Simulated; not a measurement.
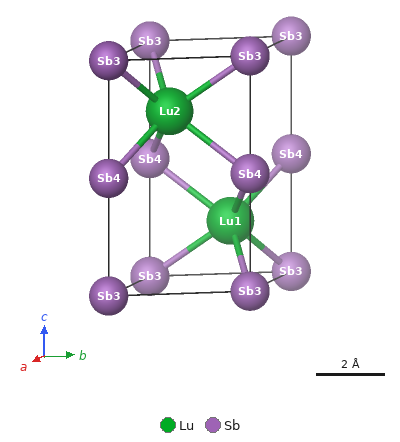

Fig. 1: The structure (ball-and-stick view of the cell of the calculation, seen slightly off an axis; atoms are numbered from 1 in the order of the input). An atom can appear more than once, as a periodic image. Near neighbours in the periodic cell (some may lie outside the picture): Lu has 6 Sb at 3.05 Å; Sb has 6 Lu at 3.05 Å.

## LuSb: single-point calculation

The run: single-point calculation of LuSb (P6₃/mmc, 4 atoms in the cell). Method and program: DFT, PBE, plane waves, PAW, no spin polarisation.

The structure was built on a prototype by a generator; it need not be a known phase. Figures and captions count atoms from 1; the log counts them from 0 in places.

## The input
```yaml
crystal:
  lattice:
    - [4.310231464903, 2.886745870453e-11, 0.0]
    - [-2.155115732477, 3.732769944783, 0.0]
    - [0.0, 0.0, 7.0440872334]
  atoms:
    - { symbol: Lu, position: [0.3333333333333, 0.6666666666667, 0.25] }
    - { symbol: Lu, position: [0.6666666666667, 0.3333333333333, 0.75] }
    - { symbol: Sb, position: [0.0, 0.0, 0.0] }
    - { symbol: Sb, position: [0.0, 0.0, 0.5] }
basis:
  ecutwfc: "200 eV"
  ecutrho_ratio: 4
kpoints:
  mp_grid: { grid: [8, 8, 6], shift: [0.5, 0.5, 0.5] }
hamiltonian:
  xc: pbe
scf:
  occupations: { method: gaussian, width: 0.05 }
output:
  forces: true
  stress: true
```

Run on 2 threads of Intel Xeon (Granite Rapids), 32 GiB of memory available, shared host.

Launch command:
```bash
dft run input.yaml --threads 2 --pin off --max-ram 2662MiB --backend cpu --events-out ev --progress --plain --runs-dir out
```

## What the program printed
```
Warning: basis.ecutwfc = 200 eV is below the records' recommended 420 eV, and the density's cutoff is lower with it unless basis.ecutrho_ratio is high enough to keep the records' density cutoff: compare with a run at a higher cutoff
Warning: basis.ecutrho_ratio = 4 (ecutrho = 800 eV) is below the records' recommended 1680 eV
Warning: crystal.symmetry: narrowed to the stabiliser of the k-point mesh — unitary ops 24 → 8; excluded 16 operations that carry a point of the 8×8×6 mesh (shift [0.5, 0.5, 0.5]) off the mesh (the run samples exactly the mesh kpoints.mp_grid names, as under crystal.symmetry.detect: false, and its converged state has the mesh's symmetry, not the crystal's; ε∞, the Born charges and the force constants of a linear response (`dielectric:` by the response, `phonons.method: dfpt`) are averaged over those of the crystal's operations that the state keeps within a tolerance, where `mesh_tensors`, `unaveraged_element` or `gamma_mean_max_change_ev_ang2` stands beside them; a row that `dielectric.field_direction` solves alone is averaged likewise, with nothing beside; a Γ-centred mesh of equal divisions is mapped onto itself by every operation and keeps the whole group, as does a half-shifted one under kpoints.further_shifts: images)
Engine: dft, x86_64-unknown-linux-gnu
Pseudopotentials: kind: paw
Pseudopotential: Lu, paw, valence charge 25, recommended cutoff 420 eV (normal), Lu.paw
Pseudopotential: Sb, paw, valence charge 15, recommended cutoff 420 eV (normal), Sb.paw
Functional definition: PBE
  parameter kappa = 0.804
  parameter beta = 0.06672455060314922
  exchange = pbe_x(kappa = kappa, mu = beta*pi^2/3)
  correlation = pbe_c(beta = beta)
Crystal: 4 atoms, lattice volume = 113.333 Å³
Basis set: ecut = 200 eV, 701 PW (Γ), exchange–correlation on 40×40×72 points (8 copies of the dense FFT grid, shifted against one another)
Bands: 46, of which v1, the nominal top of the filled ones, is band 40 counted from 1 (39 counted from 0)
Symmetry: 8 space group operations
k-points: 60 of 384
Non-local potential: Lu, projectors of the file, l = 0: 3, l = 1: 2, l = 2: 2, l = 3: 3
Non-local potential: Sb, projectors of the file, l = 0: 2, l = 1: 2, l = 2: 2, l = 3: 2
PAW form: soft (Blöchl's): semilocal exchange-correlation on the pseudo side does not see the compensation charge
PAW one-centre angular grid: Lu, 590 points (default); XC on 64 Gauss nodes
PAW one-centre angular grid: Sb, 590 points (default); XC on 64 Gauss nodes
Initial density: superposition of atomic densities (neutral atoms: chi_scale 0, normalization atom), corrected by the library's trained network
Initial wavefunctions: pseudopotential atomic-orbital guess
Functional: x = pbe(κ = 0.804, μ = 0.2195149727645171), c = pbe(β = 0.06672455060314922)
SCF iter   1: F=—  HF=-42408.482128 eV  |F-HF|=—  |Δ(HF+E_count)|=         —  Δρ=6.77e-2  dr2=2.55e0  ethr=1.77e-3  ⟨swp⟩=6.0  Hψ=8899  notcnv=0
preconditioner: auto → Kerker (q_TF=auto, 2.574 Å⁻¹)  [metal: Δε(μ)=0.007 eV  Ē_g=16.617 eV  σ=0.050 eV  W_gap=0.08  n_scr=34 (ndim 8)  ℏωp=30.4 eV  f_vac=0.008  D(μ)=1.61/eV (n_scr^D=2)]
SCF iter   2: F=—  HF=-42400.933855 eV  |F-HF|=—  |Δ(HF+E_count)|=    7.55e0  Δρ=3.08e-2  dr2=7.48e-1  ethr=1.77e-3  ⟨swp⟩=3.0  Hψ=7351  notcnv=0  defer=86
preconditioner: auto → Resta (q_TF=auto, 2.574 Å⁻¹)  ε∞=3.5  [insulator: Δε(μ)=0.055 eV  Ē_g=19.163 eV  σ=0.050 eV  W_gap=0.53  n_scr=34 (ndim 8)  ℏωp=30.4 eV  f_vac=0.007  D(μ)=1.50/eV (n_scr^D=2)  ε∞_Penn≈3.5]
SCF iter   3: F=—  HF=-42400.413809 eV  |F-HF|=—  |Δ(HF+E_count)|=   5.20e-1  Δρ=1.21e-2  dr2=1.11e-1  ethr=9.35e-4  ⟨swp⟩=2.1  Hψ=5923  notcnv=0  defer=90
SCF iter   4: F=—  HF=-42400.353840 eV  |F-HF|=—  |Δ(HF+E_count)|=   6.00e-2  Δρ=2.09e-3  dr2=3.83e-3  ethr=1.39e-4  ⟨swp⟩=2.1  Hψ=3645  notcnv=0  defer=86
SCF iter   5: F=—  HF=-42400.352575 eV  |F-HF|=—  |Δ(HF+E_count)|=   1.27e-3  Δρ=3.93e-4  dr2=1.91e-4  ethr=4.79e-6  ⟨swp⟩=2.0  Hψ=5077  notcnv=0  defer=86
SCF iter   6: F=—  HF=-42400.352783 eV  |F-HF|=—  |Δ(HF+E_count)|=   2.08e-4  Δρ=1.14e-4  dr2=1.75e-5  ethr=2.39e-7  ⟨swp⟩=2.0  Hψ=5076  notcnv=0  defer=86
SCF iter   7: F=—  HF=-42400.352784 eV  |F-HF|=—  |Δ(HF+E_count)|=   1.52e-6  Δρ=1.63e-5  dr2=4.97e-7  ethr=2.19e-8  ⟨swp⟩=2.0  Hψ=4238  notcnv=0  defer=86
SCF iter   8: F=-42400.352785 eV  HF=-42400.352785 eV  |F-HF|=1.51e-9  |Δ(HF+E_count)|=   4.58e-8  Δρ=3.15e-6  dr2=1.57e-8  ethr=1.42e-10  ⟨swp⟩=4.0  Hψ=8205  notcnv=0
SCF 1 converged in 8 iterations: F = -42400.352785 eV  dr2 = 1.57e-8
  greatest PAW one-centre occupation: 1.068 electrons in one spin orbital (limit 2), on the Sb atom at site 2 (counted from 0), in its partial waves of l = 2
```

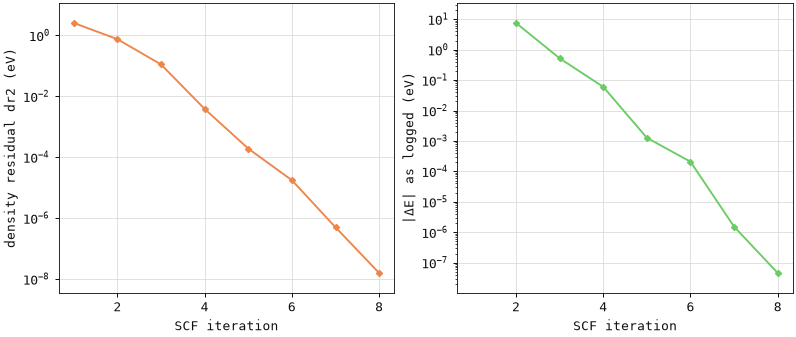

Fig. 2: Convergence of the self-consistent field: density residual dr2 and size of the energy change against the SCF iteration. The residual falls at every step.

```
SCF converged after 8 iterations
Free energy (F): -42400.352785 eV
Harris-Foulkes:  -42400.352785 eV  (|F-HF|=1.51e-9)
Internal energy: -42400.350213 eV  (E = F + TS)
E sigma→0 (E₀):  -42400.351499 eV
Entropy (-TS):   -0.002571 eV (-0.643 meV/atom)
Fermi energy:    12.818593 eV
--- Per-component energies (eV) ---
  E_band       = -585.907798
  E_kinetic    = 1337.202135
  E_local      = -17243.308748  (includes V_loc(G=0)·N_el)
  E_nonlocal   = 2064.988472
  E_hartree    = 7381.437023
  E_xc         = -726.729441
  E_vxc        = -725.926144  (∫ρ·V_xc dr)
  E_paw        = -24110.153370  (= ΣΔE_a)
  E_vpaw       = -781.740548  (= ΣTr[D̂ρ^β])
  E_aug_tail   = 0.004407  (compensation charges beyond the density's cutoff)
  E_ewald      = -11103.790691
  E_smearing   = -0.002571  (= −TS)
  E_closure    = -0.000000  (closes the sum)
  Σ components = -42400.352785   (vs F -42400.352785, Δ=0.00e0)
--- Forces (eV/Å), atoms counted from 1 ---
  atom   1  Lu     0.01040532    -0.00600751     0.00000000
  atom   2  Lu    -0.01040532     0.00600751     0.00000000
  atom   3  Sb     0.00000000    -0.00000000     0.00000000
  atom   4  Sb     0.00000000     0.00000000     0.00000000
  max |Σ_I F_I| component: 6.31e-29 eV/Å
--- Stress (GPa, compression-positive) ---
       -0.181852      -0.396874       0.000000
       -0.396874      -0.640123       0.000000
        0.000000       0.000000      -0.438193
  P = ⅓ Tr σ = -0.4201 GPa (-4.201 kbar)
```

## Key numbers

| quantity | value |
| --- | --- |
| outcome | converged |
| space group (tolerance 0.01 Å) | P6₃/mmc (194) |
| electrons treated | 80 |
| free energy | −42400.3528 eV |
| Fermi energy | 12.819 eV |
| pressure | −0.42 GPa |
| largest force (length of the vector) | 0.012 eV/Å |
| wall time | 1.9 s (CPU time 3.5 s) |
| peak memory | 0.4 GiB |

Settings chosen away from the usual ones: basis.ecutwfc = "200 eV", kpoints.mp_grid.shift = [0.5, 0.5, 0.5]. These settings are looser than, or depart from, a standard set-up, so the numbers are not reference values for this system. The program warns: the cutoff is below the recommended one; the k-point mesh lowers the symmetry that the run can use.
